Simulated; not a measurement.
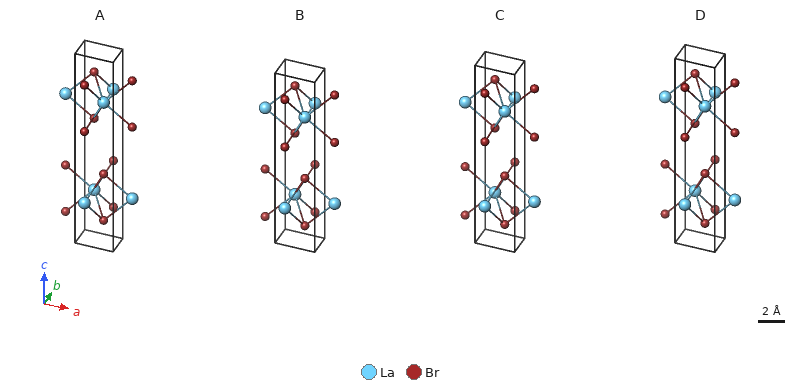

4 geometries from one relaxation of solid LaBr2 (a generated structure, set up in P6_3/mmc) (coarse preliminary run), in shuffled order. The picture is a ball-and-stick view of the cell of the calculation, seen slightly off an axis.

All numbers below come from an electronic-structure code, DFT PBE+D3(BJ), scalar-relativistic, plane waves, PAW. Settings: plane-wave cutoff 420 eV; k-point mesh 6 × 6 × 2; occupations gaussian; smearing width 0.1 eV; no spin polarisation; cell and atoms relaxed; force threshold 0.05 eV/Å; at most 80 steps.

### Order the frames from highest to lowest energy.

A, D, C, B. They are steps 0, 1, 2, 5, at +0.452 eV per cell of the calculation, +0.138 eV per cell of the calculation, +28.2 meV per cell of the calculation relative to the last. Over 4 accepted moves (5 points after the start) the energy falls by 0.452 eV per cell of the calculation. The largest force component goes from 0.91 to 0.0096 eV/Å. The pressure goes from 4.61 to 0.06 GPa. The SCF was repeated once at an unchanged geometry on a basis and grid sized afresh for the cell, which shifted the energy by 0.4 meV per cell of the calculation at most. The largest moves relative to the cell, 0.23 Å, are those of Br atoms. La stays in place. The drawn cell changes as follows: a = b 3.916 → 4.081 Å (+4.2 %), c 15.230 → 13.662 Å (−10.3 %); the volume changes by −2.6 %. Among the contacts that change: Br–La 2.931 → 3.032 Å. The space group stays P6_3/mmc (No. 194). Cost: 19 s on 4 threads of Intel(R) Xeon(R) Processor @ 2.70GHz (shared host), peak memory 0.62 GiB.
